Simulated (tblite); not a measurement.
# Geometry relaxation of C3H8O3Si (part 1 of 2)

- system: C3H8O3Si
- method: GFN2-xTB geometry optimisation, gas phase (tblite 0.8.0)

It belongs to a series of runs on one base structure; here: H on C replaced by OCOCH3.

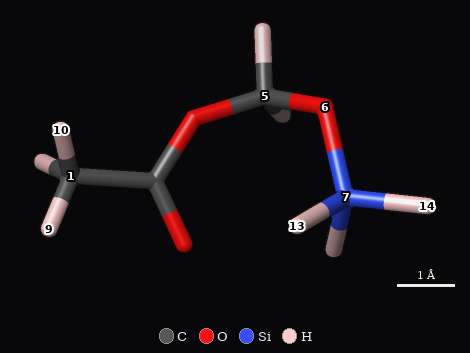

*The structure as given in the input (stick view, seen at a tilt; atoms are numbered from 1 in the order of the input).*

Bond lengths as drawn: C–C 1.51 Å, C–H 1.09 to 1.16 Å, C–O 1.22 to 1.36 Å, H–Si 1.47 to 1.50 Å and O–Si 1.67 Å.

Input file
```
{"job": {"kind": "relax", "xc": "GFN2-xTB", "basis": "xTB"}, "charge": 0, "multiplicity": 1}
C      2.503400     0.367400     0.546700
C      1.130200     0.338900    -0.069300
O      0.593200     1.406600    -0.329300
O      0.538300    -0.822700    -0.310000
C     -0.617800    -1.311600    -0.784700
O     -1.810600    -1.081500    -0.181900
Si    -2.285100     0.518600    -0.087200
H      3.184500     0.035100    -0.257200
H      2.779500     1.359800     0.906400
H      2.571800    -0.326100     1.416400
H     -0.515800    -2.461400    -0.778800
H     -0.728300    -1.146300    -1.924700
H     -1.673500     1.199100     1.077700
H     -3.774800     0.645900     0.027900
H     -1.899300     1.286200    -1.285300
```

The first line tells a small driver script what to run in tblite; the rest is the geometry in Å.

Hardware: 1 CPU thread, shared host.

Command:
```bash
OMP_NUM_THREADS=1 python <driver script> task.json out
```

What the program printed
```
step      E/eV     max force
  0    -665.67502    4.101
  1    -666.05514    3.477
  2    -666.16714    1.661
  3    -666.24039    0.734
  4    -666.31025    0.899
  5    -666.37382    1.217
  6    -666.44248    0.857
  7    -666.48967    0.547
  8    -666.52876    0.430
  9    -666.55776    0.470
 10    -666.58216    0.440
 11    -666.59946    0.391
 12    -666.61415    0.312
 13    -666.62841    0.379
 14    -666.64095    0.323
 15    -666.65114    0.241
 16    -666.65823    0.226
 17    -666.66385    0.232
 18    -666.66978    0.207
 19    -666.67491    0.165
 20    -666.67874    0.146
 21    -666.68160    0.129
 22    -666.68378    0.121
 23    -666.68544    0.089
 24    -666.68674    0.082
 25    -666.68789    0.092
 26    -666.68904    0.097
 27    -666.69008    0.080
 28    -666.69090    0.062
 29    -666.69162    0.068
 30    -666.69245    0.094
 31    -666.69343    0.107
 32    -666.69441    0.088
 33    -666.69520    0.058
 34    -666.69587    0.078
 35    -666.69666    0.085
 36    -666.69767    0.099
 37    -666.69884    0.099
 38    -666.70006    0.106
 39    -666.70123    0.102
 40    -666.70235    0.084
 41    -666.70338    0.096
 42    -666.70429    0.085
 43    -666.70506    0.073
 44    -666.70572    0.078
 45    -666.70624    0.064
 46    -666.70668    0.068
 47    -666.70711    0.051
 48    -666.70754    0.055
 49    -666.70792    0.052
 50    -666.70825    0.069
 51    -666.70858    0.068
 52    -666.70895    0.051
 53    -666.70930    0.052
 54    -666.70952    0.051
 55    -666.70966    0.029
 56    -666.70978    0.028
 57    -666.70997    0.037
 58    -666.71014    0.040
 59    -666.71040    0.047
 60    -666.71069    0.049
 61    -666.71099    0.045
 62    -666.71121    0.042
 63    -666.71132    0.026
 64    -666.71137    0.015
 65    -666.71140    0.013
 66    -666.71144    0.016
 67    -666.71149    0.019
 68    -666.71154    0.019
 69    -666.71160    0.017
 70    -666.71165    0.015
 71    -666.71169    0.017
 72    -666.71174    0.026
 73    -666.71181    0.032
 74    -666.71192    0.031
 75    -666.71207    0.033
 76    -666.71223    0.031
 77    -666.71238    0.028
 78    -666.71251    0.030
 79    -666.71265    0.034
 80    -666.71279    0.029
 81    -666.71289    0.020
 82    -666.71295    0.016
 83    -666.71300    0.017
 84    -666.71304    0.018
 85    -666.71309    0.019
 86    -666.71314    0.020
 87    -666.71319    0.020
 88    -666.71322    0.016
 89    -666.71325    0.011
 90    -666.71327    0.012
 91    -666.71329    0.014
 92    -666.71332    0.019
 93    -666.71338    0.021
 94    -666.71345    0.018
 95    -666.71350    0.014
 96    -666.71353    0.014
 97    -666.71357    0.017
 98    -666.71363    0.024
 99    -666.71370    0.021
100    -666.71377    0.018
101    -666.71383    0.019
102    -666.71390    0.022
103    -666.71397    0.026
104    -666.71403    0.017
105    -666.71404    0.017
106    -666.71404    0.014
107    -666.71405    0.004
```

Trajectory as extended XYZ (Å, eV, eV/Å), 32 of the 108 frames kept, from step=0 to step=107
```
15
Properties=species:S:1:pos:R:3:forces:R:3 step=0 energy=-665.67502
C     2.5034    0.3674    0.5467    0.2640  -1.5320   0.2150
C     1.1302    0.3389   -0.0693   -1.5630   2.9330  -0.3560
O     0.5932    1.4066   -0.3293    0.1660  -0.8260   0.0600
O     0.5383   -0.8227   -0.3100    2.7690  -1.1810   1.5860
C    -0.6178   -1.3116   -0.7847   -1.5140  -2.4910  -2.8850
O    -1.8106   -1.0815   -0.1819   -0.2220   1.5720   0.3660
Si   -2.2851    0.5186   -0.0872   -0.5460   0.9280   0.2570
H     3.1845    0.0351   -0.2572   -0.0330   0.1370   0.5800
H     2.7795    1.3598    0.9064   -0.3210  -0.1140  -0.3940
H     2.5718   -0.3261    1.4164   -0.0090   0.2760  -0.7610
H    -0.5158   -2.4614   -0.7788    0.2810   1.0730   0.4390
H    -0.7283   -1.1463   -1.9247    0.2300   0.5300   1.0300
H    -1.6735    1.1991    1.0777   -0.1170  -0.3890  -0.1920
H    -3.7748    0.6459    0.0279    0.6880  -0.5710  -0.0300
H    -1.8993    1.2862   -1.2853   -0.0750  -0.3460   0.0870
15
Properties=species:S:1:pos:R:3:forces:R:3 step=3 energy=-666.24039
C     2.4998    0.3415    0.5468   -0.3220   0.0350  -0.1300
C     1.1047    0.3773   -0.0670   -0.4530   0.1710  -0.1370
O     0.5688    1.4221   -0.3421   -0.1410  -0.7190  -0.0370
O     0.6084   -0.8705   -0.2673   -0.0060  -0.0910   0.0920
C    -0.6481   -1.3623   -0.8390    0.4350   0.3870   0.4430
O    -1.8023   -1.0267   -0.1807    0.3590   0.5820  -0.1370
Si   -2.3012    0.5576   -0.0795    0.0990   0.3820  -0.0370
H     3.1872    0.0358   -0.2388    0.0730  -0.0920   0.1240
H     2.7658    1.3447    0.8878   -0.1430  -0.1080  -0.2040
H     2.5703   -0.3285    1.3967   -0.0970  -0.2200  -0.1530
H    -0.5060   -2.4412   -0.7627    0.0140  -0.1850   0.1650
H    -0.7193   -1.1201   -1.9045    0.2070   0.4270  -0.0440
H    -1.6773    1.1850    1.0739    0.0160  -0.0690   0.1690
H    -3.7525    0.6198    0.0274    0.0120  -0.4450   0.0300
H    -1.9028    1.2734   -1.2843   -0.0530  -0.0540  -0.1440
15
Properties=species:S:1:pos:R:3:forces:R:3 step=7 energy=-666.48967
C     2.4474    0.3271    0.5215    0.2870   0.0420   0.0700
C     1.0596    0.3462   -0.0741    0.2830  -0.1640  -0.0610
O     0.4655    1.3420   -0.3833   -0.1170  -0.2270  -0.0210
O     0.6419   -0.9177   -0.2200    0.0570  -0.1210   0.0470
C    -0.5821   -1.3231   -0.8085   -0.2800  -0.0880  -0.2360
O    -1.7149   -0.8841   -0.1928   -0.0290  -0.3370   0.3200
Si   -2.2860    0.6567   -0.0829    0.1190  -0.1320  -0.0330
H     3.1906    0.0137   -0.2082   -0.1710  -0.0620  -0.2510
H     2.7217    1.3239    0.8384   -0.0670   0.1890   0.1520
H     2.5338   -0.3749    1.3477   -0.2470   0.0570   0.0150
H    -0.5098   -2.4315   -0.7200   -0.2340   0.4730  -0.1430
H    -0.6441   -1.0178   -1.8746    0.4320  -0.0880   0.1930
H    -1.6739    1.1762    1.1241   -0.0620   0.2660   0.1390
H    -3.7366    0.4963    0.0353    0.1560  -0.1610   0.0170
H    -1.9176    1.2750   -1.3357   -0.1250   0.3530  -0.2080
15
Properties=species:S:1:pos:R:3:forces:R:3 step=10 energy=-666.58216
C     2.4540    0.3298    0.5161   -0.1010   0.1290  -0.0770
C     1.0701    0.3128   -0.0842   -0.1920   0.1680   0.0150
O     0.4196    1.2761   -0.4003    0.2480  -0.2040   0.0260
O     0.6586   -0.9499   -0.1988    0.1570  -0.2430   0.0730
C    -0.5785   -1.3051   -0.8048    0.0430   0.0850   0.2870
O    -1.6880   -0.8682   -0.1606   -0.0450   0.0040  -0.0140
Si   -2.2605    0.6772   -0.0898    0.0580   0.0580   0.0050
H     3.1728   -0.0015   -0.2289    0.0000   0.0550  -0.0840
H     2.6988    1.3384    0.8396    0.0210  -0.0980   0.0420
H     2.4905   -0.3845    1.3332    0.0000   0.1050   0.0870
H    -0.5427   -2.3889   -0.7251   -0.1280  -0.3700  -0.2010
H    -0.5644   -0.9846   -1.8511    0.0240   0.1180  -0.1630
H    -1.6835    1.2078    1.1550   -0.1790   0.1480  -0.2520
H    -3.7089    0.4299    0.0404    0.2870  -0.0160  -0.0060
H    -1.9423    1.3186   -1.3739   -0.1940   0.0640   0.2610
15
Properties=species:S:1:pos:R:3:forces:R:3 step=14 energy=-666.64095
C     2.4461    0.3371    0.5058    0.0300  -0.1150   0.0990
C     1.0668    0.2787   -0.0782    0.0570  -0.2080   0.0230
O     0.4067    1.2191   -0.4205   -0.1430   0.0710  -0.1040
O     0.6837   -1.0028   -0.1676   -0.1690   0.0510   0.0580
C    -0.5616   -1.3082   -0.7846    0.0330  -0.1900  -0.2590
O    -1.6646   -0.8514   -0.1441    0.1700   0.0150  -0.0750
Si   -2.2332    0.6935   -0.0934   -0.0070  -0.1410   0.0110
H     3.1558    0.0043   -0.2515    0.0070   0.0750   0.0950
H     2.6884    1.3368    0.8461    0.0080   0.0570  -0.0750
H     2.4669   -0.3650    1.3342    0.1860  -0.0050   0.0480
H    -0.5908   -2.4080   -0.7714    0.0380   0.0820  -0.0850
H    -0.5083   -0.9436   -1.8317   -0.0890  -0.0240   0.2170
H    -1.7198    1.2701    1.1340    0.0710   0.2360   0.0510
H    -3.6448    0.3784    0.0449   -0.1840  -0.0410   0.0450
H    -1.9957    1.3689   -1.3552   -0.0090   0.1380  -0.0490
15
Properties=species:S:1:pos:R:3:forces:R:3 step=17 energy=-666.66385
C     2.4420    0.3329    0.5116   -0.0040   0.0400   0.0450
C     1.0614    0.2556   -0.0739   -0.0450   0.0810  -0.0090
O     0.3987    1.1914   -0.4379    0.0650  -0.1590  -0.0190
O     0.6782   -1.0253   -0.1478    0.0670  -0.0990   0.0060
C    -0.5503   -1.3258   -0.7928   -0.0690   0.1350   0.0880
O    -1.6394   -0.8457   -0.1478   -0.1390  -0.0780   0.0740
Si   -2.2247    0.6882   -0.0924   -0.0830   0.0680   0.0250
H     3.1521    0.0171   -0.2494    0.0420  -0.0180   0.0420
H     2.6849    1.3388    0.8389   -0.0850   0.0330  -0.0630
H     2.4849   -0.3572    1.3456    0.1490  -0.0770   0.0740
H    -0.6053   -2.4204   -0.8058    0.0920   0.0030  -0.0280
H    -0.4990   -0.9269   -1.8114    0.0380   0.0150  -0.2280
H    -1.7296    1.3261    1.1213    0.0560   0.0760  -0.0560
H    -3.6360    0.3544    0.0524   -0.0910  -0.0490   0.0460
H    -2.0222    1.4046   -1.3437    0.0070   0.0300   0.0040
15
Properties=species:S:1:pos:R:3:forces:R:3 step=21 energy=-666.68160
C     2.4423    0.3295    0.5264    0.0320  -0.0290  -0.0150
C     1.0629    0.2341   -0.0653    0.0700  -0.1070   0.0150
O     0.4025    1.1584   -0.4565    0.0450   0.0050  -0.0020
O     0.6768   -1.0473   -0.1383   -0.0440   0.0150  -0.0330
C    -0.5546   -1.3224   -0.7969   -0.0060  -0.0010  -0.0470
O    -1.6482   -0.8524   -0.1437    0.0110   0.0890  -0.0880
Si   -2.2389    0.6895   -0.0867   -0.0370  -0.0330  -0.0080
H     3.1570    0.0246   -0.2363    0.0140  -0.0200   0.0000
H     2.6661    1.3485    0.8245   -0.0730   0.0100   0.0400
H     2.5303   -0.3581    1.3643   -0.0020   0.0700  -0.0190
H    -0.5962   -2.4205   -0.8353   -0.0290   0.0930   0.0250
H    -0.4933   -0.9185   -1.8241    0.0020   0.0210   0.1200
H    -1.7237    1.3777    1.0962    0.0080  -0.0410  -0.0790
H    -3.6496    0.3350    0.0682    0.0330  -0.0030   0.0490
H    -2.0377    1.4298   -1.3298   -0.0230  -0.0710   0.0420
15
Properties=species:S:1:pos:R:3:forces:R:3 step=24 energy=-666.68674
C     2.4446    0.3271    0.5277    0.0150  -0.0080  -0.0020
C     1.0683    0.2169   -0.0627    0.0150   0.0110  -0.0510
O     0.4091    1.1383   -0.4641    0.0370   0.0530   0.0000
O     0.6763   -1.0604   -0.1351   -0.0020  -0.0230   0.0450
C    -0.5552   -1.3166   -0.7983    0.0200  -0.0080  -0.0090
O    -1.6481   -0.8408   -0.1512    0.0080  -0.0420  -0.0190
Si   -2.2468    0.6919   -0.0861    0.0100  -0.0320  -0.0120
H     3.1606    0.0236   -0.2331    0.0430   0.0130  -0.0120
H     2.6470    1.3516    0.8234   -0.0240  -0.0050   0.0100
H     2.5424   -0.3514    1.3685   -0.0050   0.0020   0.0510
H    -0.6006   -2.4111   -0.8427   -0.0780  -0.0130   0.0100
H    -0.4839   -0.9058   -1.8170    0.0030   0.0590  -0.0170
H    -1.7220    1.3923    1.0784    0.0350   0.0000   0.0280
H    -3.6465    0.3205    0.0812   -0.0570  -0.0070   0.0580
H    -2.0494    1.4320   -1.3221   -0.0200  -0.0010  -0.0800
15
Properties=species:S:1:pos:R:3:forces:R:3 step=28 energy=-666.69090
C     2.4513    0.3225    0.5298   -0.0060   0.0000   0.0170
C     1.0777    0.2084   -0.0674   -0.0120   0.0180   0.0360
O     0.4277    1.1365   -0.4695    0.0070  -0.0230  -0.0450
O     0.6727   -1.0667   -0.1286   -0.0170   0.0360  -0.0130
C    -0.5551   -1.3138   -0.8027   -0.0320   0.0010   0.0050
O    -1.6535   -0.8425   -0.1609   -0.0210   0.0140   0.0330
Si   -2.2555    0.6873   -0.0879   -0.0100   0.0320  -0.0020
H     3.1743    0.0267   -0.2294    0.0190   0.0270   0.0520
H     2.6292    1.3522    0.8248    0.0440  -0.0080  -0.0160
H     2.5527   -0.3441    1.3810   -0.0150  -0.0160  -0.0220
H    -0.6170   -2.4071   -0.8470    0.0080  -0.0150  -0.0560
H    -0.4798   -0.8886   -1.8165    0.0290  -0.0110   0.0090
H    -1.7114    1.3964    1.0664    0.0060  -0.0270  -0.0120
H    -3.6563    0.3152    0.1050    0.0420   0.0140   0.0290
H    -2.0612    1.4256   -1.3304   -0.0410  -0.0410  -0.0150
15
Properties=species:S:1:pos:R:3:forces:R:3 step=31 energy=-666.69343
C     2.4535    0.3202    0.5339   -0.0110   0.0160   0.0110
C     1.0810    0.2063   -0.0662   -0.0040  -0.0310  -0.0510
O     0.4392    1.1338   -0.4820   -0.0180   0.0100  -0.0310
O     0.6681   -1.0667   -0.1242   -0.0420  -0.0270   0.0170
C    -0.5596   -1.3116   -0.8040   -0.0060   0.0080  -0.0130
O    -1.6595   -0.8417   -0.1610    0.0350   0.0160  -0.0320
Si   -2.2612    0.6901   -0.0897    0.0280  -0.0520   0.0010
H     3.1870    0.0334   -0.2178   -0.0120  -0.0170   0.0120
H     2.6265    1.3511    0.8230    0.0420   0.0350   0.0380
H     2.5552   -0.3440    1.3860   -0.0190  -0.0240  -0.0010
H    -0.6269   -2.4072   -0.8595    0.0450   0.0930  -0.0260
H    -0.4719   -0.8780   -1.8155   -0.0290  -0.0350   0.0630
H    -1.7028    1.3943    1.0588    0.0140   0.0120   0.0000
H    -3.6561    0.3135    0.1264    0.0130   0.0200   0.0200
H    -2.0770    1.4144   -1.3414   -0.0350  -0.0260  -0.0080
15
Properties=species:S:1:pos:R:3:forces:R:3 step=35 energy=-666.69666
C     2.4535    0.3204    0.5409   -0.0020  -0.0050  -0.0030
C     1.0856    0.1980   -0.0735    0.0060   0.0500   0.0220
O     0.4516    1.1232   -0.5082    0.0080  -0.0330  -0.0390
O     0.6588   -1.0726   -0.1112    0.0510   0.0360   0.0080
C    -0.5616   -1.3049   -0.8051    0.0350   0.0060   0.0040
O    -1.6623   -0.8394   -0.1653   -0.0220  -0.0360   0.0110
Si   -2.2630    0.6882   -0.0909   -0.0070   0.0240   0.0200
H     3.1990    0.0378   -0.2008   -0.0330  -0.0290  -0.0140
H     2.6275    1.3538    0.8295   -0.0250  -0.0430   0.0300
H     2.5527   -0.3465    1.3922   -0.0370   0.0110  -0.0060
H    -0.6331   -2.3943   -0.8837    0.0390  -0.0620   0.0210
H    -0.4641   -0.8634   -1.8073   -0.0150   0.0590  -0.0590
H    -1.6887    1.3996    1.0457    0.0240   0.0260  -0.0190
H    -3.6507    0.3117    0.1611   -0.0080   0.0120   0.0130
H    -2.1097    1.3965   -1.3566   -0.0130  -0.0140   0.0110
15
Properties=species:S:1:pos:R:3:forces:R:3 step=38 energy=-666.70006
C     2.4526    0.3208    0.5486   -0.0020  -0.0270   0.0100
C     1.0927    0.2009   -0.0815   -0.0420   0.0380   0.0380
O     0.4669    1.1184   -0.5426    0.0340   0.0050  -0.0330
O     0.6552   -1.0674   -0.0991   -0.0240   0.0460  -0.0930
C    -0.5574   -1.2978   -0.8081   -0.0490  -0.0310  -0.0360
O    -1.6706   -0.8487   -0.1715    0.0310   0.0140   0.0330
Si   -2.2654    0.6825   -0.0873   -0.0190  -0.0110   0.0050
H     3.2027    0.0336   -0.1864   -0.0120  -0.0020  -0.0200
H     2.6297    1.3500    0.8480   -0.0270  -0.0160  -0.0060
H     2.5406   -0.3492    1.3979   -0.0430  -0.0150   0.0120
H    -0.6220   -2.3872   -0.9006    0.0380  -0.0430   0.0300
H    -0.4701   -0.8446   -1.8094    0.0710   0.0310   0.0510
H    -1.6657    1.4054    1.0293    0.0280   0.0220  -0.0310
H    -3.6509    0.3231    0.1985    0.0060  -0.0160   0.0160
H    -2.1425    1.3682   -1.3691    0.0110   0.0050   0.0230
15
Properties=species:S:1:pos:R:3:forces:R:3 step=41 energy=-666.70338
C     2.4494    0.3173    0.5571   -0.0510  -0.0080   0.0110
C     1.0949    0.2045   -0.0865    0.0060  -0.0340  -0.0900
O     0.4857    1.1134   -0.5836    0.0180   0.0900   0.0130
O     0.6499   -1.0610   -0.0966   -0.0210  -0.0240  -0.0060
C    -0.5575   -1.2934   -0.8143    0.0130   0.0080   0.0160
O    -1.6730   -0.8534   -0.1729    0.0220   0.0000   0.0170
Si   -2.2699    0.6777   -0.0831    0.0110  -0.0290  -0.0020
H     3.2041    0.0294   -0.1742   -0.0320   0.0130   0.0190
H     2.6251    1.3435    0.8648   -0.0020   0.0130  -0.0190
H     2.5218   -0.3542    1.4059   -0.0200  -0.0410   0.0150
H    -0.6088   -2.3850   -0.9149   -0.0060   0.0540   0.0010
H    -0.4620   -0.8173   -1.8039    0.0220  -0.0420   0.0220
H    -1.6390    1.4174    1.0062    0.0150   0.0130  -0.0400
H    -3.6480    0.3266    0.2411    0.0050  -0.0340   0.0220
H    -2.1770    1.3425   -1.3783    0.0220   0.0220   0.0210
15
Properties=species:S:1:pos:R:3:forces:R:3 step=45 energy=-666.70624
C     2.4390    0.3129    0.5662    0.0210   0.0080   0.0010
C     1.0980    0.2054   -0.1025    0.0040   0.0460   0.0450
O     0.5065    1.1173   -0.6162    0.0070  -0.0330  -0.0070
O     0.6455   -1.0577   -0.0950    0.0210   0.0360   0.0090
C    -0.5549   -1.2882   -0.8160    0.0080   0.0020  -0.0010
O    -1.6714   -0.8576   -0.1699   -0.0010   0.0040  -0.0060
Si   -2.2722    0.6703   -0.0795   -0.0060   0.0130   0.0010
H     3.1983    0.0280   -0.1605    0.0210  -0.0090   0.0210
H     2.6176    1.3387    0.8749   -0.0190  -0.0050   0.0010
H     2.5004   -0.3639    1.4132   -0.0290   0.0000  -0.0260
H    -0.6018   -2.3766   -0.9285   -0.0310  -0.0200  -0.0070
H    -0.4508   -0.8014   -1.7977   -0.0440  -0.0240  -0.0390
H    -1.6150    1.4332    0.9770    0.0110   0.0070  -0.0120
H    -3.6413    0.3197    0.2811    0.0210  -0.0370   0.0160
H    -2.2023    1.3280   -1.3798    0.0160   0.0120   0.0050
15
Properties=species:S:1:pos:R:3:forces:R:3 step=48 energy=-666.70754
C     2.4360    0.3121    0.5714    0.0160   0.0150  -0.0020
C     1.1018    0.2115   -0.1068   -0.0290   0.0010  -0.0140
O     0.5191    1.1204   -0.6345    0.0000  -0.0100  -0.0030
O     0.6448   -1.0501   -0.0926   -0.0390  -0.0170  -0.0350
C    -0.5526   -1.2847   -0.8173   -0.0380  -0.0150  -0.0280
O    -1.6721   -0.8596   -0.1702    0.0150   0.0170  -0.0160
Si   -2.2745    0.6674   -0.0777    0.0120  -0.0020  -0.0020
H     3.2002    0.0260   -0.1482    0.0430  -0.0110  -0.0060
H     2.6124    1.3362    0.8814    0.0130   0.0310   0.0380
H     2.4845   -0.3700    1.4137   -0.0120   0.0020   0.0180
H    -0.6023   -2.3732   -0.9360    0.0100   0.0000   0.0260
H    -0.4542   -0.7988   -1.8012   -0.0160  -0.0120   0.0090
H    -1.5991    1.4395    0.9596    0.0050   0.0140   0.0100
H    -3.6355    0.3121    0.3064    0.0190  -0.0270   0.0100
H    -2.2127    1.3192   -1.3811    0.0010   0.0130  -0.0030
15
Properties=species:S:1:pos:R:3:forces:R:3 step=52 energy=-666.70895
C     2.4339    0.3134    0.5761   -0.0240  -0.0160   0.0000
C     1.1030    0.2133   -0.1148    0.0350  -0.0220  -0.0250
O     0.5296    1.1198   -0.6556   -0.0130   0.0080  -0.0040
O     0.6396   -1.0473   -0.0964    0.0370   0.0090  -0.0190
C    -0.5558   -1.2839   -0.8230    0.0150   0.0060   0.0090
O    -1.6710   -0.8577   -0.1727   -0.0340  -0.0110  -0.0020
Si   -2.2733    0.6670   -0.0757    0.0030   0.0230   0.0050
H     3.2083    0.0236   -0.1343   -0.0210   0.0280   0.0370
H     2.6084    1.3374    0.8953    0.0000  -0.0440  -0.0080
H     2.4657   -0.3731    1.4171    0.0110   0.0280   0.0030
H    -0.6031   -2.3720   -0.9397   -0.0010  -0.0170   0.0170
H    -0.4597   -0.7974   -1.8054   -0.0030  -0.0030  -0.0280
H    -1.5834    1.4537    0.9419   -0.0040   0.0010   0.0160
H    -3.6214    0.2939    0.3352    0.0130   0.0040   0.0030
H    -2.2254    1.3172   -1.3810   -0.0150   0.0060  -0.0030
```

Cost: the GFN2-xTB geometry optimisation behind this (15 atoms in its input) took 0.32 s on one thread of AMD EPYC 9R45, with a peak memory of 0.18 GiB. The machine was shared with other jobs.
